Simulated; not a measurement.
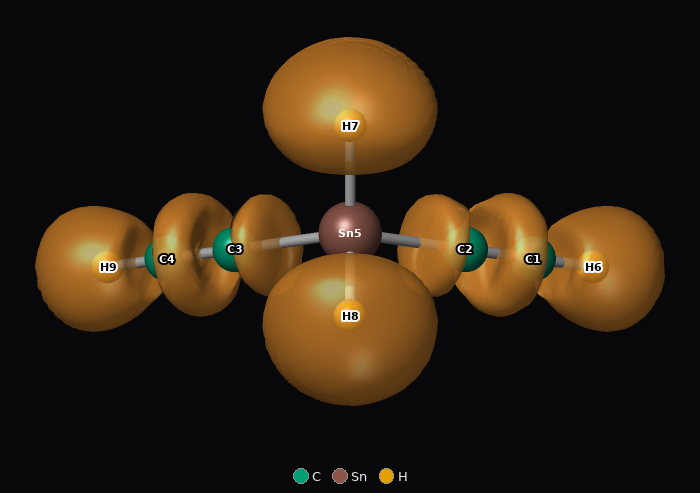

C4H4Sn. Isosurface of the electron localisation function at 0.8 (orange), seen from one side. Only the valence region is drawn (cores and ρ < 0.01 e/Å³ removed).

Geometry: PBE0-D4/def2-SVP; core potentials replace the inner electrons of Sn.

These are results of an electronic-structure code, isolated molecule in a Gaussian basis; Kohn-Sham density functional theory, functional PBE0, not measurements.

```xyz
9

C    -3.1410    1.3718   -0.5505
C    -2.2836    0.8113    0.1062
C     0.9094    0.9697    1.1733
C     1.9352    1.6238    1.1459
Sn   -0.8349   -0.1760    1.2404
H    -3.8955    1.8716   -1.1325
H    -0.5267   -1.7009    0.5448
H    -1.3692   -0.2829    2.8551
H     2.8397    2.2059    1.1184
```

**What do the ELF domains correspond to?**

The ELF exceeds this value in two regions between bonded C–C atoms (shared pairs), four regions around hydrogen nuclei and two lobes of the valence shell of C pointing towards Sn (polar bonds).

Values along some short contacts:
C–C (1.22 Å): the ELF peaks at about 0.85 between the atoms: a multiple bond. C–Sn (2.09 Å): the ELF peaks at about 0.95 in the valence shell of C, 0.7 Å from its nucleus, and drops to about 0.20 between the two atoms.

Run time: the run behind this (9 atoms in its input) took 9 s on 2 threads of AMD EPYC 7R43 (Zen 3). The command was `dft run input.yaml --threads 2 --pin off --max-ram 5220MiB --events-out events.jsonl --progress --plain --runs-dir runs`. The host was shared, and the program was a development build.
